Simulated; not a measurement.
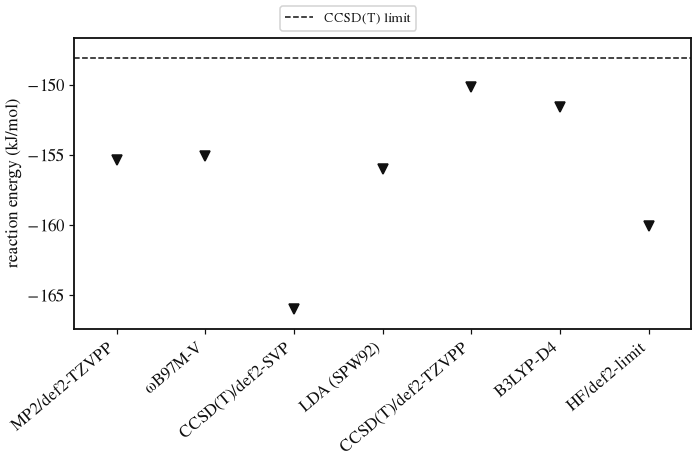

Electronic reaction energy of B₂H₃SCl (SBBCl) + NH₃ (N) → BNH₃Cl (NBCl) + BH₃S (BS) (SMILES in brackets) at several levels (functionals in def2-TZVPP unless a basis is named), isolated molecules at PBE0-D4 triple-zeta geometries, minima by their frequencies, no zero-point or thermal terms. The line is frozen-core CCSD(T) at the basis limit (MP2 extrapolated from triple and quadruple zeta, plus CCSD(T) less MP2 in a smaller set). The distance of MP2/def2-TZVPP, CCSD(T)/def2-SVP and CCSD(T)/def2-TZVPP to the limit includes basis error.

Question: What do zero-point energy and temperature add?

Answer: Zero-point change 2.9 kJ/mol; at 298.15 K and 1 bar the CCSD(T) limit plus thermal terms gives an enthalpy of reaction of −148.8 and a free energy of −148.9 kJ/mol (harmonic PBE0-D4 modes, ideal gas).

Question: Give the values.

Answer:
```csv
level,kJ/mol,less CCSD(T) limit
MP2/def2-TZVPP,−155.3,−7.3
ωB97M-V,−155.1,−7.0
CCSD(T)/def2-SVP,−166.0,−17.9
LDA (SPW92),−156.0,−7.9
CCSD(T)/def2-TZVPP,−150.2,−2.1
B3LYP-D4,−151.6,−3.5
HF/def2-limit,−160.1,−12.0
CCSD(T) limit,−148.1,0.0
```

Note: one conformer of each flexible molecule.
